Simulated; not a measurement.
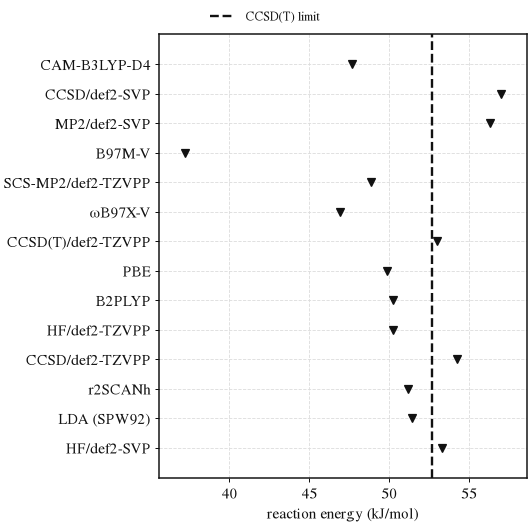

Electronic reaction energy of GaAsH₄ ([GaH2][AsH2]) + CH₄S (CS) → CH₅AsS (CS[AsH2]) + GaH₃ ([GaH3]) (SMILES in brackets) at several levels (functionals in def2-TZVPP unless a basis is named), isolated molecules at PBE0-D4 triple-zeta geometries, minima by their frequencies, no zero-point or thermal terms. The line is frozen-core CCSD(T) at the basis limit (MP2 extrapolated from triple and quadruple zeta, plus CCSD(T) less MP2 in a smaller set). B2PLYP holds a correlation term that converges slowly with the basis, so part of the distance to the limit is basis error. No dispersion term is added to PBE, B2PLYP and r2SCANh. The distance of CCSD/def2-SVP, MP2/def2-SVP, SCS-MP2/def2-TZVPP, CCSD(T)/def2-TZVPP, CCSD/def2-TZVPP and HF/def2-SVP to the limit includes basis error.

Which level comes closest to the line (CCSD(T) limit), and which misses most?

Closest CCSD(T)/def2-TZVPP (53.0 kJ/mol), against 52.7 kJ/mol; farthest B97M-V (37.2 kJ/mol).

Give the values.

```tsv
level	kJ/mol	less CCSD(T) limit
CAM-B3LYP-D4	47.7	−5.0
CCSD/def2-SVP	57.0	4.4
MP2/def2-SVP	56.3	3.6
B97M-V	37.2	−15.5
SCS-MP2/def2-TZVPP	48.9	−3.8
ωB97X-V	46.9	−5.7
CCSD(T)/def2-TZVPP	53.0	0.3
PBE	49.8	−2.8
B2PLYP	50.3	−2.4
HF/def2-TZVPP	50.2	−2.4
CCSD/def2-TZVPP	54.3	1.6
r2SCANh	51.2	−1.5
LDA (SPW92)	51.4	−1.2
HF/def2-SVP	53.3	0.6
CCSD(T) limit	52.7	0.0
```

Note: no scalar relativity up to krypton; outer-core shells are correlated without core-valence functions, which makes the correlated values less sure.
